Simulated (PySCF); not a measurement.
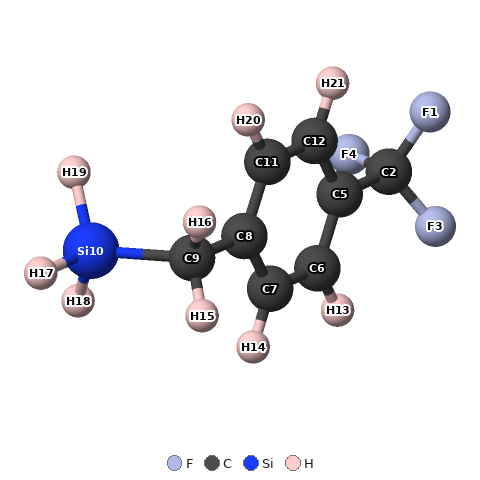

Structure of C₈H₉F₃Si, SMILES FC(F)(F)c1ccc(C[SiH3])cc1.

GIAO shifts, PBE0/pcSseg-1 (IEF-PCM acetonitrile), PySCF, at a PBE0-D3(BJ)/def2-SVP geometry (no frequency check), against TMS for ¹H and CFCl₃ for ¹⁹F computed at the same level (¹⁹F: this reference is a hard case for the method, so all values can be off together by tens of ppm, and differences between signals are safer). fully decoupled, line heights follow the number of nuclei, widths are arbitrary (no quadrupolar broadening); values of one conformer, averaged over methyl-type rotors and exact or near symmetry; other conformers aren't averaged in.

Question: Predict the ¹H spectrum.

Answer: 4 signals.


| δ (ppm) | nuclei | atoms |
| --- | --- | --- |
| 7.88 | 2 | H13, H21 |
| 7.66 | 2 | H14, H20 |
| 3.89 | 3 | H17, H18, H19 |
| 2.52 | 2 | H15, H16 |

Question: Predict the ¹⁹F spectrum.

Answer: 1 signal.


| δ (ppm) | nuclei | atoms |
| --- | --- | --- |
| −75.6 | 3 | F1, F3, F4 |

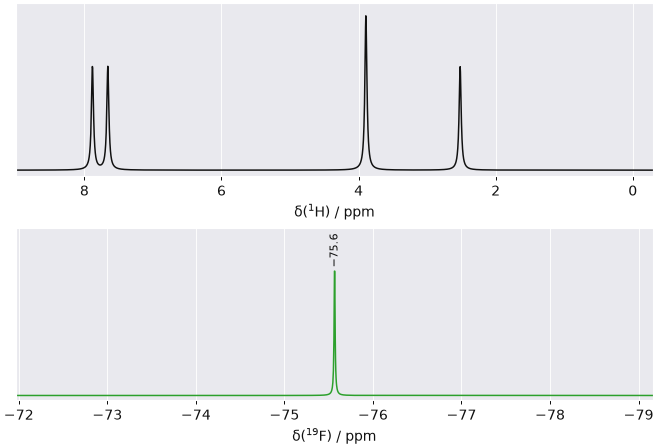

Timing: the PBE0/pcSseg-1 NMR shielding run behind this (21 atoms in its input) needed 2 min of wall time on one thread of Arm Neoverse N1, with a peak memory of 1.4 GiB. The host was shared with other jobs.
